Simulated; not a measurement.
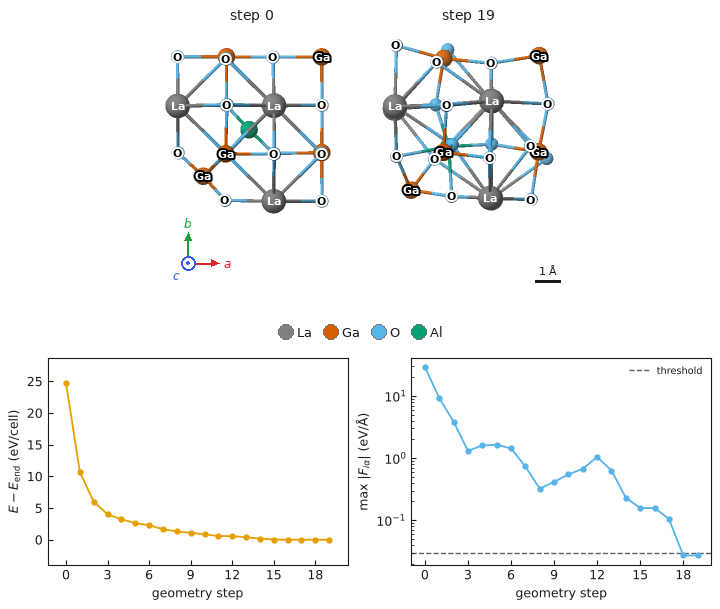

First and last geometry of a relaxation of a defect cell of composition La8Ga8O24Al (cell charge +2), with the history of the run. The picture is a ball-and-stick view of the atoms within 4.2 Å of the atom that moves most (axes of the cell of the calculation (origin shifted)), seen along the c axis.

The calculation used an electronic-structure code, DFT, PBEsol, PAW, plane waves. (plane-wave cutoff 420 eV; k-point mesh 1 × 1 × 1; mesh shifted by (0.25, 0.25, 0.25); collinear spin; atoms relaxed in a fixed cell; force threshold 0.03 eV/Å; at most 80 steps)

What do the curves and the structures tell?

It converged. The largest move is that of the Al atom, 0.95 Å roughly along [−1 −1 0]. Largest moves by element: Al 0.95 Å, Ga 0.82 Å, La 0.80 Å, O 0.63 Å. The cell stays as it was. Some distances before and after: Ga–O 2.304 → 3.487 Å, Ga–O 3.086 → 2.011 Å, Al–O 3.010 → 2.018 Å, Al–La 2.402 → 3.239 Å. New near contacts form: Al–O (3.01 → 2.02 Å), Al–O (3.01 → 2.19 Å), Ga–O (3.09 → 2.01 Å). Near contacts open: Ga–O (2.30 → 3.49 Å). Among the angles between lasting bonds that change: O–Ga–O 175.2° → 97.7°, O–Al–O 175.2° → 100.6°, La–O–Al 117.4° → 76.2°. Over 19 geometry steps the energy falls by 24.758 eV per cell of the calculation. The largest force component goes from 29 to 0.027 eV/Å.

```csv
step,"E − E(0), meV/atom","largest force component, eV/Å"
0,0.00,28.9739
1,-342.76,9.2593
2,-457.72,3.8425
3,-506.04,1.3040
4,-524.96,1.5964
5,-539.99,1.6381
6,-547.89,1.4278
7,-563.55,0.7333
8,-571.73,0.3213
9,-577.35,0.4137
10,-583.30,0.5443
11,-589.59,0.6727
12,-590.04,1.0382
13,-594.27,0.6289
14,-599.30,0.2296
15,-603.11,0.1566
16,-603.71,0.1566
17,-603.81,0.1048
18,-603.86,0.0271
19,-603.86,0.0271
```

Limits of the set-up: the periodic images lie only 7.7 Å apart, so the values are limited by the cell's size; the cell is charged, on a uniform background, and energies carry no finite-size correction.

Cost: the PBEsol relaxation behind this (41 atoms in its input) took 2.8 min of wall time on 7 threads of Arm Neoverse V2. Command: `dft run in.yaml --threads 7 --pin off --max-ram 13300MiB --runs-dir r --events-out ev --progress --plain`. The host was shared, so the time is rough. The program was a development build.
